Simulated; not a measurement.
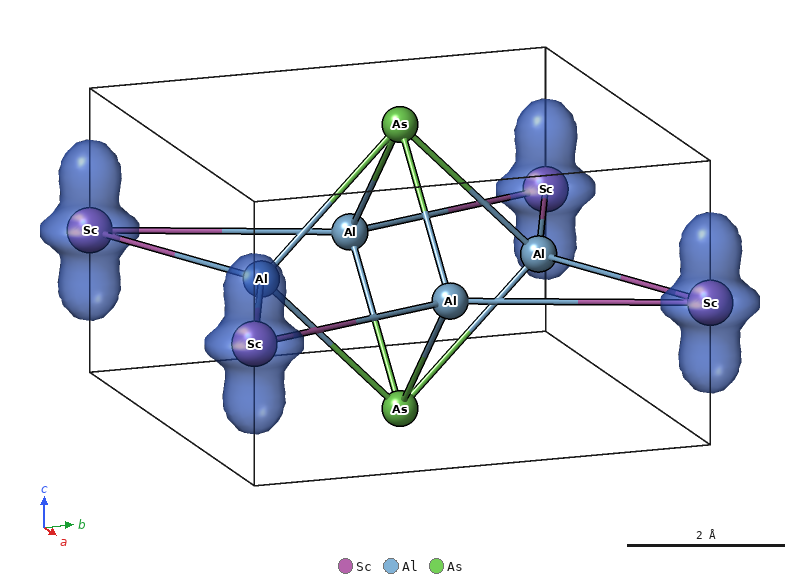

Figure 1: ScAl4As. Isosurfaces of the spin density at +0.08 (blue) and −0.08 e/Å³ (red), seen slightly off an axis. Sticks mark near contacts.

Space group P4/mmm; a structure generated by program, which may or may not match a known phase; spin-polarised.

These are results of an electronic-structure code, DFT PBE, scalar-relativistic, plane waves, PAW, not measurements.

Core electrons are frozen (PAW), and the valence fields are smoothed inside the atomic spheres.

```
Sc Al As
1.0
     6.20182    0.00000    0.00000
     0.00000    6.20182    0.00000
     0.00000    0.00000    3.75341
Sc Al As
1 4 1
Direct
  0.00000 0.00000 0.50000
  0.80418 0.50000 0.50000
  0.19582 0.50000 0.50000
  0.50000 0.80418 0.50000
  0.50000 0.19582 0.50000
  0.50000 0.50000 0.00000
```

Q: Describe the spin distribution.

A: The largest spin moments sit on Sc: +0.4 μB in one cell of 6 atoms: parallel main moments, as the calculation's own cell holds one site of this kind. The cell of the calculation (6 atoms) carries 0.6 μB of net spin moment. Only one sign reaches the isovalue.

Time and hardware: the PBE cell relaxation behind this (6 atoms in its input) needed 15 min on one thread of Intel Xeon at 2.5 GHz (Skylake/Cascade Lake), with a peak memory of 0.71 GiB. The host was shared, and the program was a development build.
